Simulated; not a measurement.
**Wannier-function calculation of Ga₂PN**

The run: Wannier-function calculation of Ga₂PN (4 atoms in the cell). Method and program: DFT, PBE, plane waves, PAW.

The structure was built on a prototype by a generator; it need not be a known phase. The geometry comes from this level: r2SCAN.

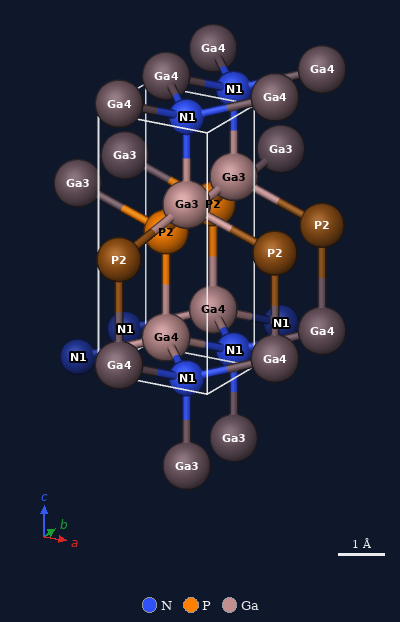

**Figure 1.** The input geometry (ball-and-stick view of the cell of the calculation, repeated 1 × 2 × 1, seen slightly off an axis; neighbours outside the cell are drawn fainter; atoms are numbered from 1 in the order of the input). An atom can appear more than once, as a periodic image.

### The input
```yaml
crystal:
  lattice:
    - [3.5136474857, 0.0, 0.0]
    - [-1.7568237429, 3.0429079826, 0.0]
    - [0.0, 0.0, 5.8368505508]
  atoms:
    - { symbol: "N", position: [0.6666666667, 0.3333333333, -0.0015350822] }
    - { symbol: P, position: [0.3333333333, 0.6666666667, 0.4958318141] }
    - { symbol: Ga, position: [0.6666666667, 0.3333333333, 0.6632244454] }
    - { symbol: Ga, position: [0.3333333333, 0.6666666667, 0.0924788227] }
kpoints:
  mp_grid: { grid: [6, 6, 4] }
  band_path:
    path:
      - [[0.0, 0.0, 0.0], [0.5, 5.058629698009e-17, -1.327647959904e-18], [0.3333333333333, 0.3333333333333, -8.850986399357e-19], [0.0, 0.0, 0.0], [-1.871807121395e-35, 2.34225545021e-35, 0.5], [0.5, 5.070667099144e-17, 0.5], [0.3333333333333, 0.3333333333333, 0.5], [-1.871807121395e-35, 2.34225545021e-35, 0.5]]
      - [[0.5, 5.070667099144e-17, 0.5], [0.5, 5.058629698009e-17, -1.327647959904e-18]]
      - [[0.3333333333333, 0.3333333333333, 0.5], [0.3333333333333, 0.3333333333333, -8.850986399357e-19]]
    npoints: 10
hamiltonian:
  xc: pbe
scf:
  occupations: { method: fermi_dirac, width: 0.02 }
  n_extra_bands: 6
output:
  forces: false
  stress: false
  eigenvalues: true
  wannier:
    kmesh: [6, 6, 4]
    projections: []
    minimise: true
    write_hr: true
    conv_tol: 1.0e-08
    max_iter: 1000
```

Hardware: 4 threads of Arm Neoverse V1, 24 GiB of memory available, shared host.

Run as:
```bash
dft run input.yaml --threads 4 --pin off --max-ram 3686MiB --backend cpu --events-out ev --progress --plain --runs-dir out
```

### Output
```
Error: invalid value for `output.wannier.projections`: must list at least one trial orbital
```

### Outcome

| quantity | value |
| --- | --- |
| outcome | refused by the program |
| space group (tolerance 0.01 Å) | P3m1 (156) |

### What went wrong

Some settings of this run were drawn to be unusual or wrong. The program refused the input: “invalid value for `output.wannier.projections`: must list at least one trial orbital”

Timing: the run behind this (4 atoms in its input) lasted 0.05 s of wall time on 4 threads of Arm Neoverse V1. The machine was shared, and the program was a development build.
